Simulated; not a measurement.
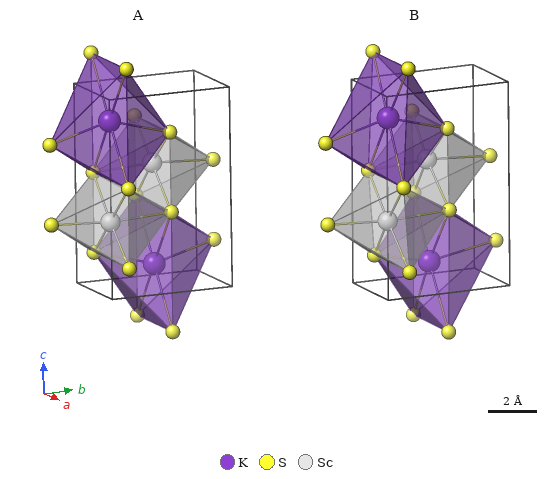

Two geometries of solid KScS₂ (a generated structure, set up in P1), drawn at one scale. One is the start of a relaxation, the other its converged end. The picture is a polyhedral view of the cell of the calculation, seen slightly off an axis.

These are results of DFT, PBEsol, plane waves, PAW, not measurements. (plane-wave cutoff 420 eV; k-point mesh 6 × 4 × 2; occupations fermi dirac; smearing width 0.05 eV; no spin polarisation; cell and atoms relaxed; force threshold 0.01 eV/Å; at most 120 steps)

> Which of the two is the end point?

Structure A is the relaxed one. Case: shaken. An S atom moves most relative to the cell: 0.22 Å along [−2 −2 1]. Largest moves by element: S 0.22 Å, Sc 0.16 Å, K 0.10 Å. The drawn cell changes as follows: a 3.716 → 3.714 Å (−0.1 %), b 5.642 → 5.565 Å (−1.4 %), c 8.819 → 8.670 Å (−1.7 %), α 88.6° → 90.0°, β 91.0° → 90.0°, γ 90.1° → 90.0°; the volume changes by −3.1 %. Some distances before and after: S–Sc 2.748 → 2.504 Å, K–S 2.659 → 2.885 Å, K–S 3.113 → 2.888 Å, K–S 3.363 → 3.202 Å. Bond angles that change, for instance: K–S–Sc 105.3° → 96.7°, S–K–S 85.6° → 77.8°, K–S–Sc 174.9° → 167.6°. Within 0.06 Å the space group is P1 at the start and Pmmn at the end; at a tighter tolerance it can be lower. Over 5 accepted moves (6 points after the start) the energy falls by 0.454 eV per cell of the calculation. The largest force component goes from 1.3 to 0.0015 eV/Å. Pressure: −1.68 GPa at the start and 0.00 GPa at the end. The SCF was repeated once at an unchanged geometry on a basis and grid sized afresh for the cell, which shifted the energy by 0.2 meV per cell of the calculation at most. The run took 33 s on 4 threads of Arm Neoverse V1, on a shared host, peak memory 0.56 GiB.
